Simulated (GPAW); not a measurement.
# Collinear magnetic orders of Fe3 Cr2 Fe3 001 with GPAW, part 2 of 2

Wanted: the moments of Fe3 Cr2 Fe3 001 and the energy of each order that was tried.

GPAW 26.7.0; PBE; plane waves with GPAW's PAW setups, scalar-relativistic.

So far. Step 2 (Run 1 (ferro ++++++)): After 64 cycles the largest moment stands at 2.92 μB.

### Step 3. Run 2 (antiferro +++---)

Reversing part of the moments tests the sign of the couplings between them.

The input, order2.py:

```python
import json
import numpy as np
from ase import Atoms
from ase.parallel import paropen, parprint
from gpaw import GPAW

atoms = Atoms(['Fe', 'Fe', 'Fe', 'Cr', 'Cr', 'Fe', 'Fe', 'Fe'],
    cell=[[2.884, 0.0, 0.0],
         [0.0, 2.884, 0.0],
         [0.0, 0.0, 21.979]],
    scaled_positions=[[0.0, 0.0, 0.272988],
         [0.5, 0.5, 0.337536],
         [0.0, 0.0, 0.402084],
         [0.5, 0.5, 0.467179],
         [0.0, 0.0, 0.532821],
         [0.5, 0.5, 0.597916],
         [0.0, 0.0, 0.662464],
         [0.5, 0.5, 0.727012]],
    pbc=True,
    magmoms=[2.6, 2.6, 2.6, 0.0, 0.0, -2.6, -2.6, -2.6])
atoms.calc = GPAW(mode={'name': 'pw', 'ecut': 450},
    xc='PBE',
    kpts={'size': (20, 20, 1), 'gamma': True},
    occupations={'name': 'fermi-dirac', 'width': 0.05},
    convergence={'density': 1e-05, 'energy': 1e-05},
    maxiter=250,
    mixer={'name': 'pulay', 'beta': 0.03, 'nmaxold': 8, 'weight': 100},
    symmetry={'tolerance': 1e-4},
    txt='order2.txt')
e = atoms.get_potential_energy(force_consistent=True)
res = {'free_energy': e, 'energy_sigma0': atoms.get_potential_energy(), 'fermi_energy': atoms.calc.get_fermi_level()}
res['moments'] = atoms.get_magnetic_moments().tolist()
res['total'] = atoms.get_magnetic_moment()
parprint('site moments (muB):', np.round(res['moments'], 3))
parprint(f"total moment: {res['total']:.3f} muB")
parprint(f'free energy: {e:.6f} eV')
atoms.calc.write('order2.gpw')
with paropen('results.json', 'w') as f:
    json.dump(res, f)
```

On the command line:

```
OMP_NUM_THREADS=1 mpirun -n 4 gpaw python order2.py > order2.log
```

Numbers of over 12 decimals in the logs are rounded to 6 here.

Log:

```text
site moments (muB): [ 2.934  2.404  2.265 -1.054  1.054 -2.265 -2.404 -2.934]
total moment: -0.000 muB
free energy: -69.814668 eV

--- order2.txt ---
Input parameters:
  mode=PW(ecut=450),
  convergence={'density': 1e-05, 'energy': 1e-05},
  kpts=MonkhorstPack(size=(20, 20, 1), gamma=True),
  maxiter=250,
  mixer=Pulay(name='pulay', nmaxold=8, beta=0.03, weight=100, sigma=0.015, g_ss=None),
  occupations=Occupations(name='fermi-dirac', width=0.05),
  symmetry=Symmetry(tolerance=0.0001),
  xc=XC(name='PBE')

Diagonalizing LCAO Hamiltonian
Converting LCAO to pw mode
   .------.
  /|      |
 * |      |
 | |      |
 | |      |
 | |      |
 | |      |
 | |      |
 | |  Fe  |
 | |      |
 | |      |
 Fe|      |
 | |  Fe  |
 | |      |
 | |      |
 Cr|  Cr  |
 | |      |
 | |      |
 Fe|      |
 | |  Fe  |
 | |      |
 | |      |
 Fe|      |
 | |      |
 | |      |
 | |      |
 | |      |
 | .------.
 |/      /
 *------*

Atoms  # Å, Bohr magnetons
|   | symbol |        x |        y |         z |    initial magnetic moments |
|---|--------|----------|----------|-----------|-----------------------------|
| 0 |     Fe | 0.000000 | 0.000000 |  6.000003 | ( 0.0000,  0.0000,  2.6000) |
| 1 |     Fe | 1.442000 | 1.442000 |  7.418704 | ( 0.0000,  0.0000,  2.6000) |
| 2 |     Fe | 0.000000 | 0.000000 |  8.837404 | ( 0.0000,  0.0000,  2.6000) |
| 3 |     Cr | 1.442000 | 1.442000 | 10.268127 | ( 0.0000,  0.0000,  0.0000) |
| 4 |     Cr | 0.000000 | 0.000000 | 11.710873 | ( 0.0000,  0.0000,  0.0000) |
| 5 |     Fe | 1.442000 | 1.442000 | 13.141596 | ( 0.0000,  0.0000, -2.6000) |
| 6 |     Fe | 0.000000 | 0.000000 | 14.560296 | ( 0.0000,  0.0000, -2.6000) |
| 7 |     Fe | 1.442000 | 1.442000 | 15.978997 | ( 0.0000,  0.0000, -2.6000) |

Unit cell  # Å
| periodic |        x |        y |         z |   lengths |    angles |
|----------|----------|----------|-----------|-----------|-----------|
|      yes | 2.884000 | 0.000000 |  0.000000 |  2.884000 | 90.000000 |
|      yes | 0.000000 | 2.884000 |  0.000000 |  2.884000 | 90.000000 |
|      yes | 0.000000 | 0.000000 | 21.979000 | 21.979000 | 90.000000 |

Number of symmetries: 8

BZ-sampling:
  Number of BZ points: 400
  Number of IBZ points: 66

  Monkhorst-Pack size: [20, 20, 1]
  Monkhorst-Pack shift: [0.025, 0.025, 0.0]

Plane wave coefficients: 3994
Cutoff: 450.000000 eV

Spin-components: 2 (collinear spins)
Bands:           40
Projectors:      48
Spin-degeneracy: 1
Datatype:        complex128

Parallelization:
  kpt:    4
  domain: 1
  band:   1

Density:
  Valence electrons: 60.0
  Components: 2
  Grid points: [ 15  15 108]
  Charge: 0.0  # |e|

Potential:
  Grid points: [ 15  15 108]

[... setups left out ...]
Reference energy: -264881.482499  # eV

eigensolver:
  PPCG
  Converge bands: occupied
  niter=2

density mixing:
  Pulay-Mixer
  Linear mixing parameters: 0.03
  Old densities: 8
  Fourier metric: weight=100, sigma=0.015

occupation numbers:
  Fermi-Dirac:
    width: 0.0500  # eV

poisson solver:
  ecut: 3600.000000  # eV

xc functional:
  name: PBE with 2 nearest neighbor stencil

convergence criteria:
- Maximum integral of absolute [dens]ity change: 1e-05 electrons / valence electron
- Maximum [total energy] change in last 3 cyles: 1e-05 eV / valence electron
- Maximum integral of absolute [eigenst]ate change: 4e-08 eV^2 / valence electron
maximum number of iterations: 250

SCF iterations
|iter     |      energy | eigst |  dens |  magmom |
|---------|-------------|-------|-------|---------|
|iter:   1|       0s |  -81.768200 | +0.50 |       |  -0.0000|
|iter:   2|       8s |  -74.557525 | -0.21 | -0.52 |  -0.0001|
|iter:   3|      17s |  -72.440384 | -0.60 | -0.70 |  +0.0001|
|iter:   4|      25s |  -71.899407 | -1.33 | -0.77 |  -0.0004|
|iter:   5|      33s |  -71.072801 | -0.99 | -0.84 |  +0.0042|
|iter:   6|      42s |  -70.510174 | -1.66 | -0.83 |  -0.0019|
|iter:   7|      50s |  -69.474996 | -0.72 | -0.89 |  -0.0016|
|iter:   8|      59s |  -69.330535 | -1.67 | -1.10 |  -0.0016|
|iter:   9|      67s |  -69.388501 | -2.21 | -1.20 |  -0.0013|
|iter:  10|      76s |  -69.467503 | -1.67 | -1.18 |  -0.0016|
[... 69 iterations left out ...]
|iter:  80|     623s |  -69.782081c| -8.68c| -4.74 |  +0.0000|
|iter:  81|     627s |  -69.782081c| -8.71c| -4.78 |  +0.0000|
|iter:  82|     631s |  -69.782081c| -8.73c| -4.79 |  +0.0000|
|iter:  83|     635s |  -69.782081c| -8.72c| -4.80 |  +0.0000|
|iter:  84|     638s |  -69.782081c| -8.70c| -4.83 |  +0.0000|
|iter:  85|     642s |  -69.782081c| -7.99c| -4.84 |  +0.0000|
|iter:  86|     646s |  -69.782081c| -8.26c| -4.92 |  +0.0000|
|iter:  87|     650s |  -69.782080c| -8.23c| -4.95 |  -0.0000|
|iter:  88|     654s |  -69.782080c| -8.65c| -4.98 |  -0.0000|
|iter:  89|     658s |  -69.782080c| -8.38c| -5.01c|  -0.0000|

Converged in 89 steps
Energy contributions relative to reference atoms: (reference = -264881.482499)

Energy contributions:
  Kinetic:           8.921447
  Coulomb:         -14.547335
  Zero:              1.254523
  External:          0.000000
  Xc:              -65.378128
  Entropy:          -0.065175
  Spinorbit:         0.000000
  ----------------------------
  Free energy:     -69.814668
  Extrapolated:    -69.782080

dipole moment: (-28.267180, -28.267180, -0.000409)  # |e|*Ang

Total magnetic moment: (0.000000, 0.000000, -0.000000)

Local magnetic moments
|        x |        y |         z |
|----------|----------|-----------|
| 0.000000 | 0.000000 |  2.934185 |  # Fe   0
| 0.000000 | 0.000000 |  2.403700 |  # Fe   1
| 0.000000 | 0.000000 |  2.264853 |  # Fe   2
| 0.000000 | 0.000000 | -1.053694 |  # Cr   3
| 0.000000 | 0.000000 |  1.053697 |  # Cr   4
| 0.000000 | 0.000000 | -2.264850 |  # Fe   5
| 0.000000 | 0.000000 | -2.403703 |  # Fe   6
| 0.000000 | 0.000000 | -2.934183 |  # Fe   7

Fermi level: 3.527
Eigenvalues  # (at kpt = [-0.000, -0.000, 0.000])
| band index |      eig [eV] | occ [0-1] |      eig [eV] | occ [0-1] |
|------------|---------------|-----------|---------------|-----------|
|          0 |        -4.531 |     1.000 |        -4.531 |     1.000 |
|        ... |               |           |               |           |
|         22 |         2.444 |     1.000 |         2.444 |     1.000 |
|         23 |         2.444 |     1.000 |         2.444 |     1.000 |
|         24 |         2.632 |     1.000 |         2.632 |     1.000 |
|         25 |         2.718 |     1.000 |         2.718 |     1.000 |
|         26 |         2.718 |     1.000 |         2.718 |     1.000 |
|         27 |         2.886 |     1.000 |         2.886 |     1.000 |
|         28 |         3.152 |     0.999 |         3.152 |     0.999 |
|         29 |         3.152 |     0.999 |         3.152 |     0.999 |
|         30 |         3.630 |     0.113 |         3.630 |     0.113 |
|         31 |         3.662 |     0.063 |         3.662 |     0.063 |
|         32 |         3.664 |     0.060 |         3.664 |     0.060 |
|         33 |         3.664 |     0.060 |         3.664 |     0.060 |
|         34 |         3.817 |     0.003 |         3.817 |     0.003 |
|         35 |         4.423 |     0.000 |         4.423 |     0.000 |
|         36 |         4.563 |     0.000 |         4.563 |     0.000 |
|         37 |         4.563 |     0.000 |         4.563 |     0.000 |
|        ... |               |           |               |           |
|         39 |         4.614 |     0.000 |         4.614 |     0.000 |

No gap
No difference between direct/indirect transitions
```

Run time: 11 min. Hardware: 4 MPI ranks of Arm Neoverse V1, shared host; peak memory 1.2 GiB.

Spin moment in the augmentation sphere by atom:

```csv
atom,spin moment in the augmentation sphere (μB)
Fe1,2.93
Fe2,2.40
Fe3,2.26
Cr4,-1.05
Cr5,1.05
Fe6,-2.26
Fe7,-2.40
Fe8,-2.93
```

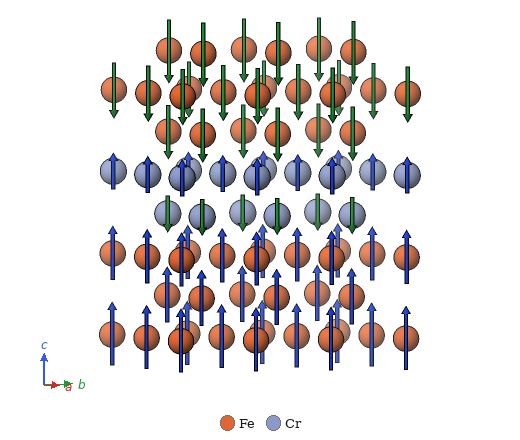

Spin moment in the augmentation sphere as arrows, the longest 2.93 μB. Up and down stand for the sign. Arrows give size and sign along the axis of quantisation, drawn up and down the page. Each arrow also spans its atom, so small moments look longer than they are. The two directions have two colours. 2×3×1 cells are drawn. Some periodic images of atoms are drawn too.

Read from the output:

| Item | Value |
| --- | --- |
| magnetization | 0 μB |
| final state | antiferromagnetic |

It lies 24.9 meV a seeded atom under the first start, and its largest moment is 2.93 μB against 2.92 μB.

### Step 4. Run 3 (no spin polarisation)

This run holds no moments, which gives a state to set the others against.

nospin.py is the script of step 3 with these lines changed:

```diff
@@ -18,4 +18,3 @@
          [0.5, 0.5, 0.727012]],
-    pbc=True,
-    magmoms=[2.6, 2.6, 2.6, 0.0, 0.0, -2.6, -2.6, -2.6])
+    pbc=True)
 atoms.calc = GPAW(mode={'name': 'pw', 'ecut': 450},
@@ -28,11 +27,7 @@
     symmetry={'tolerance': 1e-4},
-    txt='order2.txt')
+    txt='nospin.txt')
 e = atoms.get_potential_energy(force_consistent=True)
 res = {'free_energy': e, 'energy_sigma0': atoms.get_potential_energy(), 'fermi_energy': atoms.calc.get_fermi_level()}
-res['moments'] = atoms.get_magnetic_moments().tolist()
-res['total'] = atoms.get_magnetic_moment()
-parprint('site moments (muB):', np.round(res['moments'], 3))
-parprint(f"total moment: {res['total']:.3f} muB")
 parprint(f'free energy: {e:.6f} eV')
-atoms.calc.write('order2.gpw')
+atoms.calc.write('nospin.gpw')
 with paropen('results.json', 'w') as f:
```

On the command line:

```
OMP_NUM_THREADS=1 mpirun -n 4 gpaw python nospin.py > nospin.log
```

Log:

```text
free energy: -65.999575 eV

--- nospin.txt ---
Input parameters:
  mode=PW(ecut=450),
  convergence={'density': 1e-05, 'energy': 1e-05},
  kpts=MonkhorstPack(size=(20, 20, 1), gamma=True),
  maxiter=250,
  mixer=Pulay(name='pulay', nmaxold=8, beta=0.03, weight=100, sigma=0.015, g_ss=None),
  occupations=Occupations(name='fermi-dirac', width=0.05),
  symmetry=Symmetry(tolerance=0.0001),
  xc=XC(name='PBE')

[...]
|          0 |        -4.738 |     2.000 |
|        ... |               |           |
|         23 |         2.442 |     2.000 |
|         24 |         2.542 |     2.000 |
|         25 |         2.628 |     2.000 |
|         26 |         2.628 |     2.000 |
[...]
|         36 |         3.456 |     0.003 |
|         37 |         3.535 |     0.001 |
|         38 |         3.535 |     0.001 |
|         39 |         3.740 |     0.000 |

No gap
No difference between direct/indirect transitions


[key lines of the parts left out:]
Free energy:     -65.999575
Converged in 93 steps
dipole moment: (-28.333551, -28.333551, -0.000412)  # |e|*Ang
Fermi level: 3.125
```

Elapsed: 5.2 min, on 4 MPI ranks; peak memory 0.99 GiB.

Read from the output:

```
final state : non-magnetic (no spin polarisation)
```

It lies 611 meV a seeded atom over the first start.

### Step 5. Energies of the orders

These are free energies at a smearing of 0.05 eV, so its entropy term is in the differences. They are divided by the number of seeded atoms, so that cells of unlike size compare.

Orders:

```csv
start,final state,typed order kept,energy over the lowest (meV a seeded atom),largest site moment (μB),net moment (μB a primitive cell),mesh matched,CPU time (s)
ferro ++++++,ferromagnetic,yes,24.89,2.924,14.55,yes,2362
antiferro +++---,antiferromagnetic,yes,0,2.934,0,yes,2694
no spin polarisation,non-magnetic,-,635.8,0,0,yes,1252
```

### Step 6. Summary of results

| Item | Value |
| --- | --- |
| lowest state found | antiferromagnetic (typed antiferro +++---) |
| largest site moment | 2.93 μB |
| next state | ferromagnetic, 24.9 meV a seeded atom higher |
| energy gained by spin polarisation | 636 meV a seeded atom |

In words: The lowest state found is antiferromagnetic, reached from the start antiferro +++---, with moments up to 2.93 μB. The next state costs 25 meV a seeded atom. Only 3 starts are shown; other collinear patterns, canted and longer-period orders are not.

[Logs and program files are shortened in this print: banners, set-up blocks, solver, clock and traceback lines can be left out without a mark of their own.]

[Logs are printed without paths, hosts, clocks, repeated set-up lines and the standing remarks that a program may print on its own settings, such as how far it seeks lower states.]

[Hosts, paths, dates, database ids (printed as entryN), source tags and the programs' standing remarks are cut or masked in the printed files.]

[Where a cell is said to come from a database of computed structures, the database is the Materials Project.]
